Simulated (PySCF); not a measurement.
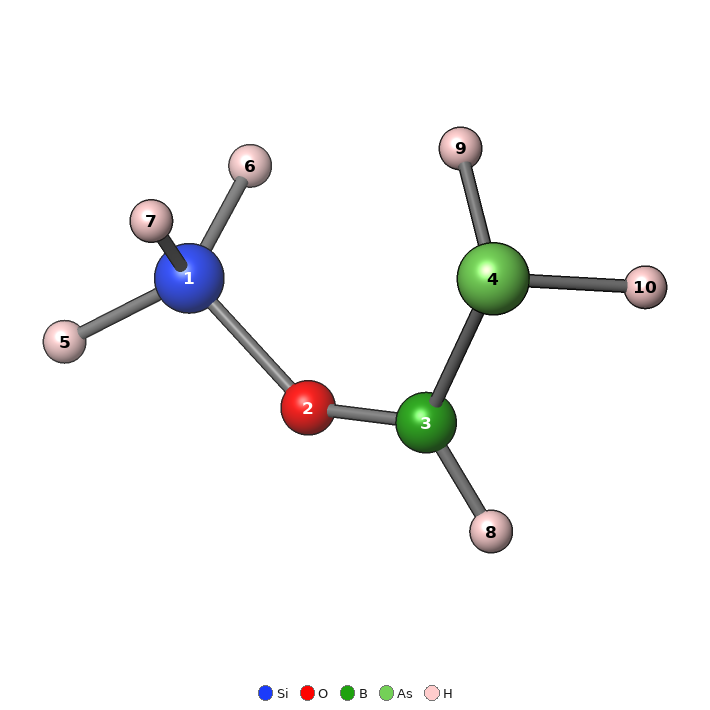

Atoms carry their numbers in the input. The computed structure is the end point of a PBE0-D3(BJ)/def2-SVP optimisation. No frequency run is at hand to confirm it as a minimum.

Estimate the angles O2–Si1–H5, O2–Si1–H6, O2–Si1–H7, Si1–O2–B3, O2–B3–As4, O2–B3–H8, As4–B3–H8, B3–As4–H9, B3–As4–H10.

| angle | degrees |
| --- | --- |
| O2–Si1–H5 | 106.7 |
| O2–Si1–H6 | 109.1 |
| O2–Si1–H7 | 109.4 |
| Si1–O2–B3 | 134.2 |
| O2–B3–As4 | 123.8 |
| O2–B3–H8 | 118.0 |
| As4–B3–H8 | 118.1 |
| B3–As4–H9 | 96.5 |
| B3–As4–H10 | 93.5 |

Run time: the PBE0-D3(BJ)/def2-SVP geometry optimisation behind this (10 atoms in its input) took 86 s of wall time on one thread (processor not recorded).
